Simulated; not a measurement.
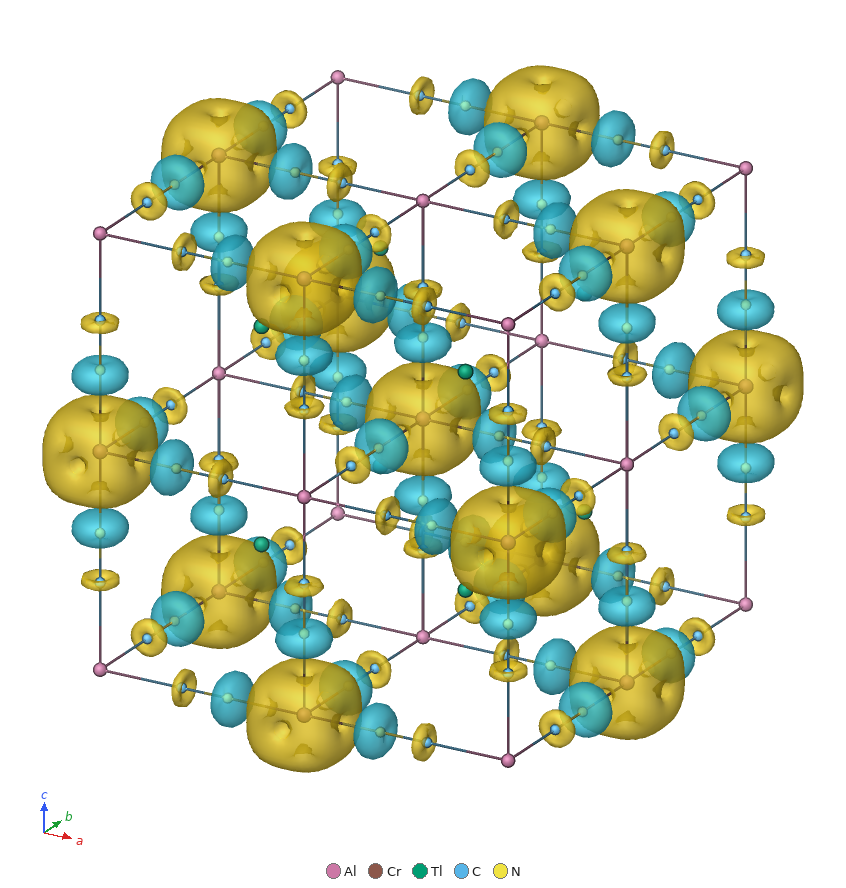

The picture shows: AlTl2CrC6N6. Isosurfaces of the magnetisation density (up minus down) at +0.015 (yellow) and −0.015 e/Å³ (cyan), seen at an oblique angle. Sticks mark near contacts.

Space group Fm-3m; a structure generated by program, which may or may not match a known phase; spin-polarised.

These are results of DFT PBE, scalar-relativistic, plane waves, PAW, not measurements.

Core electrons are frozen (PAW), and the valence fields are smoothed inside the atomic spheres.

Which atoms carry the moments, and with what signs?

Answer. The largest spin moments sit on Cr: +0.9 μB (×4) in one cell of 64 atoms: parallel main moments, as they must be, since the calculation's own cell holds one magnetic site. The cell of the calculation (16 atoms) carries 1.0 μB of net spin moment.

Cost: the PBE cell relaxation behind this (16 atoms in its input) needed 95 s of wall time on one thread of AMD EPYC 9R45 (Zen 5), with a peak memory of 0.97 GiB. The host was shared, so the time is rough. The program was a development build.
